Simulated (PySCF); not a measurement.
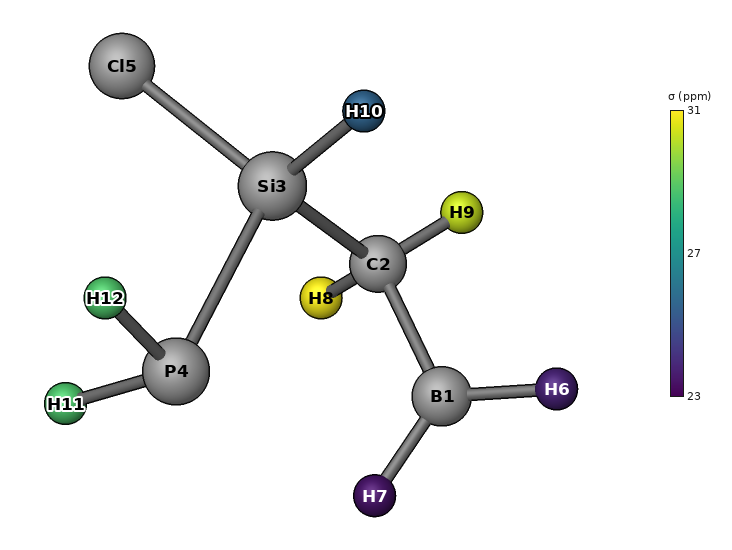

Atoms are coloured by their isotropic NMR shieldings (H only, the others grey). Geometry: a frame of a GFN2-xTB molecular-dynamics simulation, not a minimum. Method: GIAO PBE0/pcSseg-1 NMR shielding, non-relativistic, gas phase (PySCF 2.14.0).

Question: Which H atom is the most shielded (lowest chemical shift)?

Answer: H8 (30.82 ppm).

Question: Which H atom is the least shielded (highest chemical shift)?

Answer: H7 (23.47 ppm).

Question: How wide is the range of H shifts?

Answer: 7.35 ppm.

Give the isotropic NMR shieldings of the H atoms atom by atom.

```csv
atom,σ (ppm)
H6,23.81
H7,23.47
H8,30.82
H9,30.28
H10,25.58
H11,28.78
H12,28.80
```

The PBE0/pcSseg-1 NMR shielding run behind this (12 atoms in its input) took 16 s (wall time) on one thread of Arm Neoverse V1, with a peak memory of 0.7 GiB. The host was shared, so the time is rough.
